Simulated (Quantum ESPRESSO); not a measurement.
Single-point calculation of PtSe$_{2}$ (part 1 of 3)

The run: single-point calculation of PtSe$_{2}$ (Fm-3m, 3 atoms in the cell). Method and program: Kohn-Sham DFT of a periodic cell, PBEsol, DFT+U, GBRV 1.5 PBEsol, spin-polarised (Quantum ESPRESSO 7.5).

The structure was built on a prototype by a generator; it need not be a known phase. The run did not end well.

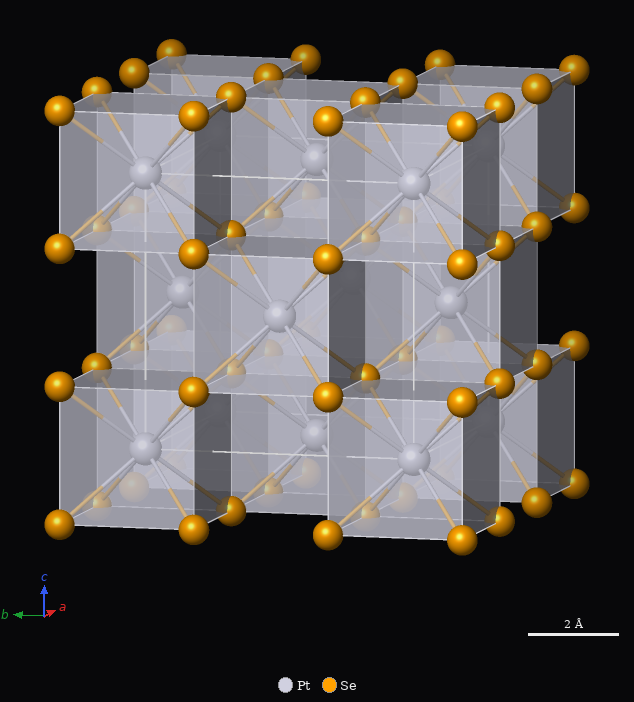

**Figure 1.** The input geometry (polyhedral view of the cell 4 times as large as that of the calculation, set on its symmetry axes, seen at an oblique angle; polyhedra are completed across the faces of the cell).

### Input file
```
&CONTROL
  calculation = 'scf'
  prefix = 'pwscf'
  outdir = './tmp'
  pseudo_dir = './pseudo'
  tprnfor = .true.
  disk_io = 'low'
  verbosity = 'high'
/
&SYSTEM
  ibrav = 0
  nat = 3
  ntyp = 2
  ecutwfc = 45
  ecutrho = 360
  nbnd = 24
  occupations = 'smearing'
  smearing = 'mv'
  degauss = 0.00183747
  nspin = 2
  starting_magnetization(1) = 0.25
  starting_magnetization(2) = 0
  tot_magnetization = 4
  nosym = .true.
  starting_ns_eigenvalue(1,1,1) = 1
  starting_ns_eigenvalue(2,1,1) = 1
  starting_ns_eigenvalue(3,1,1) = 1
  starting_ns_eigenvalue(4,1,1) = 1
  starting_ns_eigenvalue(5,1,1) = 1
  starting_ns_eigenvalue(1,2,1) = 0
  starting_ns_eigenvalue(2,2,1) = 0
  starting_ns_eigenvalue(3,2,1) = 0
  starting_ns_eigenvalue(4,2,1) = 0
  starting_ns_eigenvalue(5,2,1) = 1
/
&ELECTRONS
  conv_thr = 1.2d-07
  electron_maxstep = 120
  mixing_beta = 0.3
  mixing_ndim = 12
  mixing_mode = 'local-TF'
  mixing_fixed_ns = 12
/
ATOMIC_SPECIES
Pt   195.0840 pt_pbesol_v1.4.uspp.F.UPF
Se    78.9710 se_pbesol_v1.uspp.F.UPF
CELL_PARAMETERS angstrom
   0.0000000000    3.1217813700    3.1217813700
   3.1217813700    0.0000000000    3.1217813700
   3.1217813700    3.1217813700    0.0000000000
ATOMIC_POSITIONS crystal
Pt     0.0000000000    0.0000000000    0.0000000000
Se     0.2500000000    0.2500000000    0.2500000000
Se     0.7500000000    0.7500000000    0.7500000000
K_POINTS automatic
3 3 3 0 0 0
HUBBARD {ortho-atomic}
U Pt-5d 6.0
```

Launch command:
```bash
OMP_NUM_THREADS=1 pw.x -in pw.in > pw.out
```

### Log
```
This program is part of the open-source Quantum ESPRESSO suite
     for quantum simulation of materials; please cite
         "P. Giannozzi et al., J. Phys.:Condens. Matter 21 395502 (2009);
         "P. Giannozzi et al., J. Phys.:Condens. Matter 29 465901 (2017);
         "P. Giannozzi et al., J. Chem. Phys. 152 154105 (2020);
          URL
     in publications or presentations arising from this work. More details at

     G-vector sticks info
     --------------------
     sticks:   dense  smooth     PW     G-vecs:    dense   smooth      PW
     Sum        1735     859    253                47447    16625    2733

     Using Slab Decomposition

     bravais-lattice index     =            0
     lattice parameter (alat)  =       8.3429  a.u.
     unit-cell volume          =     410.6143 (a.u.)^3
     number of atoms/cell      =            3
     number of atomic types    =            2
     number of electrons       =        28.00 (up:  16.00, down:  12.00)
     number of Kohn-Sham states=           24
     kinetic-energy cutoff     =      45.0000  Ry
     charge density cutoff     =     360.0000  Ry
     scf convergence threshold =      1.2E-07
     mixing beta               =       0.3000
     number of iterations used =           12  local-TF  mixing
     Exchange-correlation= SLA  PW   PSX  PSC
                           (   1   4  10   8   0   0   0)
     Hubbard projectors: ortho-atomic
     Hubbard parameters of DFT+U (Dudarev formulation) in eV:
     U(Pt-5d) =  6.0000

     Internal variables: lda_plus_u =T, lda_plus_u_kind = 0

     Internal variables: orbital_resolved =F, hub_pot_fix =F, apply_U = F

     celldm(1)=   8.342887  celldm(2)=   0.000000  celldm(3)=   0.000000
     celldm(4)=   0.000000  celldm(5)=   0.000000  celldm(6)=   0.000000

     crystal axes: (cart. coord. in units of alat)
               a(1) = (   0.000000   0.707107   0.707107 )
               a(2) = (   0.707107   0.000000   0.707107 )
               a(3) = (   0.707107   0.707107   0.000000 )

     reciprocal axes: (cart. coord. in units 2 pi/alat)
               b(1) = ( -0.707107  0.707107  0.707107 )
               b(2) = (  0.707107 -0.707107  0.707107 )
               b(3) = (  0.707107  0.707107 -0.707107 )

     PseudoPot. # 1 for Pt read from file:
     pt_pbesol_v1.4.uspp.F.UPF
     Pseudo is Ultrasoft + core correction, Zval = 16.0
     Generated by new atomic code, or converted to UPF format
     Using radial grid of  985 points,  6 beta functions with:
                l(1) =   0
                l(2) =   0
                l(3) =   1
                l(4) =   1
                l(5) =   2
                l(6) =   2
     Q(r) pseudized with  8 coefficients,  rinner =    1.300   1.300   1.300
                                                       1.300   1.300

     PseudoPot. # 2 for Se read from file:
     se_pbesol_v1.uspp.F.UPF
     Pseudo is Ultrasoft + core correction, Zval =  6.0
     Generated by new atomic code, or converted to UPF format
     Using radial grid of  877 points,  6 beta functions with:
                l(1) =   0
                l(2) =   0
                l(3) =   1
                l(4) =   1
                l(5) =   2
                l(6) =   2
     Q(r) pseudized with  8 coefficients,  rinner =    1.300   1.300   1.300
                                                       1.300   1.300

     atomic species   valence    mass     pseudopotential
     Pt               16.00   195.08400     Pt( 1.00)
     Se                6.00    78.97100     Se( 1.00)

     Starting magnetic structure
     atomic species   magnetization
     Pt              0.250
     Se              0.000

     No symmetry found

                                    s                        frac. trans.

      isym =  1     identity

 cryst.   s( 1) = (     1          0          0      )
                  (     0          1          0      )
                  (     0          0          1      )

 cart.    s( 1) = (  1.0000000 -0.0000000  0.0000000 )
                  ( -0.0000000  1.0000000  0.0000000 )
                  ( -0.0000000  0.0000000  1.0000000 )

   Cartesian axes

     site n.     atom                  positions (alat units)
         1        Pt     tau(   1) = (   0.0000000   0.0000000   0.0000000  )
         2        Se     tau(   2) = (   0.3535534   0.3535534   0.3535534  )
         3        Se     tau(   3) = (   1.0606602   1.0606602   1.0606602  )

   Crystallographic axes

     site n.     atom                  positions (cryst. coord.)
         1        Pt     tau(   1) = (  0.0000000  0.0000000  0.0000000  )
         2        Se     tau(   2) = (  0.2500000  0.2500000  0.2500000  )
         3        Se     tau(   3) = (  0.7500000  0.7500000  0.7500000  )

     number of k points=    14  Marzari-Vanderbilt smearing, width (Ry)=  0.0018
                       cart. coord. in units 2pi/alat
        k(    1) = (   0.0000000   0.0000000   0.0000000), wk =   0.0370370
        k(    2) = (   0.2357023   0.2357023  -0.2357023), wk =   0.0740741
        k(    3) = (   0.2357023  -0.2357023   0.2357023), wk =   0.0740741
        k(    4) = (   0.4714045   0.0000000  -0.0000000), wk =   0.0740741
        k(    5) = (  -0.0000000  -0.4714045   0.4714045), wk =   0.0740741
        k(    6) = (  -0.2357023   0.2357023   0.2357023), wk =   0.0740741
        k(    7) = (   0.0000000   0.4714045  -0.0000000), wk =   0.0740741
        k(    8) = (  -0.4714045  -0.0000000   0.4714045), wk =   0.0740741
        k(    9) = (  -0.0000000   0.0000000   0.4714045), wk =   0.0740741
        k(   10) = (   0.2357023   0.2357023   0.2357023), wk =   0.0740741
        k(   11) = (  -0.2357023  -0.2357023   0.7071068), wk =   0.0740741
        k(   12) = (  -0.4714045   0.4714045  -0.0000000), wk =   0.0740741
        k(   13) = (  -0.2357023   0.7071068  -0.2357023), wk =   0.0740741
        k(   14) = (  -0.7071068   0.2357023   0.2357023), wk =   0.0740741

                       cryst. coord.
        k(    1) = (   0.0000000   0.0000000   0.0000000), wk =   0.0370370
        k(    2) = (   0.0000000   0.0000000   0.3333333), wk =   0.0740741
        k(    3) = (  -0.0000000   0.3333333  -0.0000000), wk =   0.0740741
        k(    4) = (  -0.0000000   0.3333333   0.3333333), wk =   0.0740741
        k(    5) = (   0.0000000   0.3333333  -0.3333333), wk =   0.0740741
        k(    6) = (   0.3333333  -0.0000000   0.0000000), wk =   0.0740741
        k(    7) = (   0.3333333  -0.0000000   0.3333333), wk =   0.0740741
        k(    8) = (   0.3333333   0.0000000  -0.3333333), wk =   0.0740741
        k(    9) = (   0.3333333   0.3333333  -0.0000000), wk =   0.0740741
        k(   10) = (   0.3333333   0.3333333   0.3333333), wk =   0.0740741
        k(   11) = (   0.3333333   0.3333333  -0.3333333), wk =   0.0740741
        k(   12) = (   0.3333333  -0.3333333  -0.0000000), wk =   0.0740741
        k(   13) = (   0.3333333  -0.3333333   0.3333333), wk =   0.0740741
        k(   14) = (   0.3333333  -0.3333333  -0.3333333), wk =   0.0740741

     Dense  grid:    47447 G-vectors     FFT dimensions: (  54,  54,  54)

     Smooth grid:    16625 G-vectors     FFT dimensions: (  36,  36,  36)

     Generating pointlists ...
     new r_m :   0.2526 (alat units)  2.1074 (a.u.) for type    1
     new r_m :   0.2526 (alat units)  2.1074 (a.u.) for type    2

     Initial potential from superposition of free atoms

     starting charge      27.4999, renormalised to      28.0000

     negative rho (up, down):  1.155E-01 6.914E-02

     HUBBARD ENERGY =    0.0992  (Ry)
     Number of Hubbard iterations with fixed ns = 12

     STARTING HUBBARD OCCUPATIONS:

     =================== HUBBARD OCCUPATIONS ===================
     ------------------------ ATOM    1 ------------------------
     Tr[ns(  1)] (up, down, total) =   5.00000  4.50000  9.50000
     Atomic magnetic moment for atom   1 =   0.50000
     SPIN  1
     eigenvalues:
       1.000  1.000  1.000  1.000  1.000
     eigenvectors (columns):
       1.000  0.000  0.000  0.000  0.000
       0.000  1.000  0.000  0.000  0.000
       0.000  0.000  1.000  0.000  0.000
       0.000  0.000  0.000  1.000  0.000
       0.000  0.000  0.000  0.000  1.000
     occupation matrix ns (before diag.):
       1.000  0.000  0.000  0.000  0.000
       0.000  1.000  0.000  0.000  0.000
       0.000  0.000  1.000  0.000  0.000
       0.000  0.000  0.000  1.000  0.000
       0.000  0.000  0.000  0.000  1.000
     SPIN  2
     eigenvalues:
       0.900  0.900  0.900  0.900  0.900
     eigenvectors (columns):
       1.000  0.000  0.000  0.000  0.000
       0.000  1.000  0.000  0.000  0.000
       0.000  0.000  1.000  0.000  0.000
       0.000  0.000  0.000  1.000  0.000
       0.000  0.000  0.000  0.000  1.000
     occupation matrix ns (before diag.):
       0.900  0.000  0.000  0.000  0.000
       0.000  0.900  0.000  0.000  0.000
       0.000  0.000  0.900  0.000  0.000
       0.000  0.000  0.000  0.900  0.000
       0.000  0.000  0.000  0.000  0.900

     Number of occupied Hubbard levels =    9.5000

     Atomic wfc used for Hubbard projectors are orthogonalized

     Starting wfcs are   20 randomized atomic wfcs +    4 random wfcs

     Self-consistent Calculation

     iteration #  1     ecut=    45.00 Ry     beta= 0.30
     Davidson diagonalization with overlap

---- Real-time Memory Report at c_bands before calling an iterative solver
           182 MiB given to the printing process from OS
            65 MiB allocation reported by mallinfo(arena+hblkhd)
------------------
     ethr =  1.00E-02,  avg # of iterations =  4.3

     =================== HUBBARD OCCUPATIONS ===================
     ------------------------ ATOM    1 ------------------------
     Tr[ns(  1)] (up, down, total) =   4.89474  2.82800  7.72273
     Atomic magnetic moment for atom   1 =   2.06674
     SPIN  1
     eigenvalues:
       0.974  0.974  0.982  0.982  0.982
     eigenvectors (columns):
       0.961 -0.275  0.000  0.000  0.000
      -0.000 -0.000  0.407  0.569 -0.715
       0.000  0.000 -0.684  0.709  0.174
       0.275  0.961  0.001  0.000 -0.000
       0.000  0.000 -0.606 -0.418 -0.677
     occupation matrix ns (before diag.):
       0.974 -0.000  0.000 -0.000 -0.000
      -0.000  0.982  0.000  0.000  0.000
       0.000  0.000  0.982 -0.000 -0.000
      -0.000  0.000 -0.000  0.974 -0.000
      -0.000  0.000 -0.000 -0.000  0.982
     SPIN  2
     eigenvalues:
       0.490  0.490  0.490  0.679  0.679
     eigenvectors (columns):
      -0.000 -0.000 -0.000  0.037 -0.999
      -0.751 -0.019 -0.660 -0.000  0.000
      -0.660  0.064  0.748  0.000 -0.000
      -0.000 -0.000  0.000 -0.999 -0.037
       0.028  0.998 -0.061 -0.000 -0.000
     occupation matrix ns (before diag.):
       0.679 -0.000  0.000  0.000  0.000
      -0.000  0.490 -0.000  0.000  0.000
       0.000 -0.000  0.490 -0.000 -0.000
       0.000  0.000 -0.000  0.679  0.000
       0.000  0.000 -0.000  0.000  0.490

     Number of occupied Hubbard levels =    7.7227

     WARNING!!! Modifying starting ns matrices according to input values

     =================== HUBBARD OCCUPATIONS ===================
     ------------------------ ATOM    1 ------------------------
     Tr[ns(  1)] (up, down, total) =   5.00000  1.00000  6.00000
     Atomic magnetic moment for atom   1 =   4.00000
     SPIN  1
     eigenvalues:
       1.000  1.000  1.000  1.000  1.000
     eigenvectors (columns):
      -0.229 -0.966  0.111 -0.005 -0.039
       0.010  0.047  0.342  0.858 -0.380
      -0.375  0.018 -0.340  0.461  0.729
      -0.277 -0.003 -0.783  0.071 -0.552
       0.854 -0.253 -0.377  0.214  0.135
     occupation matrix ns (before diag.):
       1.000  0.000 -0.000  0.000  0.000
       0.000  1.000 -0.000  0.000  0.000
      -0.000 -0.000  1.000 -0.000  0.000
       0.000  0.000 -0.000  1.000  0.000
       0.000  0.000  0.000  0.000  1.000
     SPIN  2
     eigenvalues:
      -0.000 -0.000 -0.000  0.000  1.000
     eigenvectors (columns):
      -0.000 -0.000 -0.000  0.037  0.999
      -0.000 -0.792 -0.610 -0.000 -0.000
       0.000  0.610 -0.792 -0.000  0.000
       0.000 -0.000  0.000 -0.999  0.037
       1.000 -0.000 -0.000  0.000  0.000
     occupation matrix ns (before diag.):
       0.999 -0.000  0.000  0.037  0.000
      -0.000  0.000 -0.000 -0.000 -0.000
       0.000 -0.000  0.000  0.000  0.000
       0.037 -0.000  0.000  0.001  0.000
       0.000 -0.000  0.000  0.000  0.000

     Number of occupied Hubbard levels =    6.0000

     RESET ns to initial values (iter <= mixing_fixed_ns)

     negative rho (up, down):  1.052E-01 6.840E-02

     HUBBARD ENERGY =   -0.0000  (Ry)

     total energy              =    -297.35607654 Ry
     estimated scf accuracy    <       1.43708315 Ry

     total magnetization       =     4.00 Bohr mag/cell
     absolute magnetization    =     4.03 Bohr mag/cell

     iteration #  2     ecut=    45.00 Ry     beta= 0.30
     Davidson diagonalization with overlap

---- Real-time Memory Report at c_bands before calling an iterative solver
           216 MiB given to the printing process from OS
            79 MiB allocation reported by mallinfo(arena+hblkhd)
------------------
     ethr =  5.13E-03,  avg # of iterations =  1.0

     =================== HUBBARD OCCUPATIONS ===================
     ------------------------ ATOM    1 ------------------------
     Tr[ns(  1)] (up, down, total) =   4.92994  1.59523  6.52516
     Atomic magnetic moment for atom   1 =   3.33471
     SPIN  1
     eigenvalues:
       0.983  0.983  0.988  0.988  0.988
     eigenvectors (columns):
       0.944 -0.331  0.000 -0.001 -0.002
      -0.001  0.002 -0.363 -0.322 -0.874
       0.001  0.001 -0.301 -0.847  0.438
       0.331  0.944  0.000  0.001  0.001
       0.001 -0.001 -0.881  0.423  0.211
     occupation matrix ns (before diag.):
       0.983  0.000 -0.000 -0.000 -0.000
       0.000  0.988 -0.000 -0.000 -0.000
      -0.000 -0.000  0.988 -0.000 -0.000
      -0.000 -0.000 -0.000  0.983  0.000
      -0.000 -0.000 -0.000  0.000  0.988
     SPIN  2
     eigenvalues:
       0.037  0.196  0.196  0.204  0.962
     eigenvectors (columns):
      -0.037 -0.000 -0.000 -0.000  0.999
       0.000  0.002 -1.000  0.000 -0.000
       0.000  1.000  0.002  0.000  0.000
       0.999 -0.000  0.000 -0.000  0.037
       0.000 -0.000  0.000  1.000  0.000
     occupation matrix ns (before diag.):
       0.961 -0.000  0.000  0.034  0.000
      -0.000  0.196 -0.000 -0.000  0.000
       0.000 -0.000  0.196 -0.000  0.000
       0.034 -0.000 -0.000  0.038 -0.000
       0.000  0.000  0.000 -0.000  0.204

     Number of occupied Hubbard levels =    6.5252

     RESET ns to initial values (iter <= mixing_fixed_ns)

     negative rho (up, down):  1.164E-01 7.168E-02

     HUBBARD ENERGY =   -0.0000  (Ry)

     total energy              =    -297.46692218 Ry
     estimated scf accuracy    <       2.34635542 Ry

     total magnetization       =     4.00 Bohr mag/cell
     absolute magnetization    =     4.04 Bohr mag/cell

     iteration #  3     ecut=    45.00 Ry     beta= 0.30
     Davidson diagonalization with overlap

---- Real-time Memory Report at c_bands before calling an iterative solver
           218 MiB given to the printing process from OS
            80 MiB allocation reported by mallinfo(arena+hblkhd)
------------------
     ethr =  5.13E-03,  avg # of iterations =  1.0
```

Time and hardware: the PBEsol+U single point behind this (3 atoms in its input) lasted 7.7 min of wall time on one thread of Arm Neoverse V1. The host was shared with other jobs, which can slow a run.
